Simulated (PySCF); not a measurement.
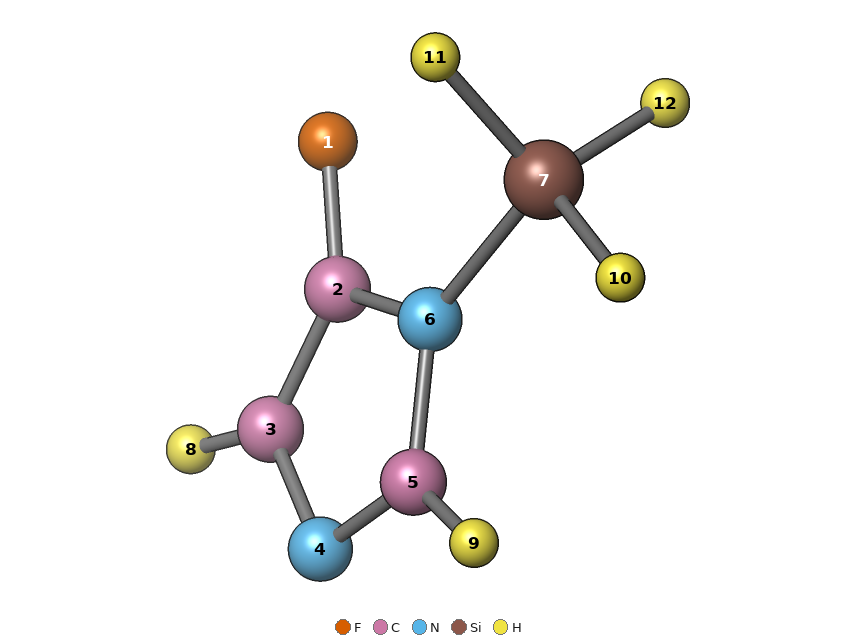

Numbered structure. Computed geometry: PBE0-D3(BJ)/def2-SVP optimisation. No frequency run is at hand to confirm it as a minimum.

Which atoms are bonded, and how long are the bonds?

```
   bond  length (Å)     order
  F1–C2       1.320    single
  C2–C3       1.365  aromatic
  C2–N6       1.372  aromatic
  C3–N4       1.373  aromatic
  C3–H8       1.088    single
  N4–C5       1.302  aromatic
  C5–N6       1.383  aromatic
  C5–H9       1.091    single
 N6–Si7       1.784    single
Si7–H10       1.486    single
Si7–H11       1.487    single
Si7–H12       1.487    single
```

Time and hardware: the PBE0-D3(BJ)/def2-SVP geometry optimisation behind this (12 atoms in its input) took 63 s of wall time on one thread of Arm Neoverse N1, with a peak memory of 0.49 GiB. The host was shared, so the time is rough.
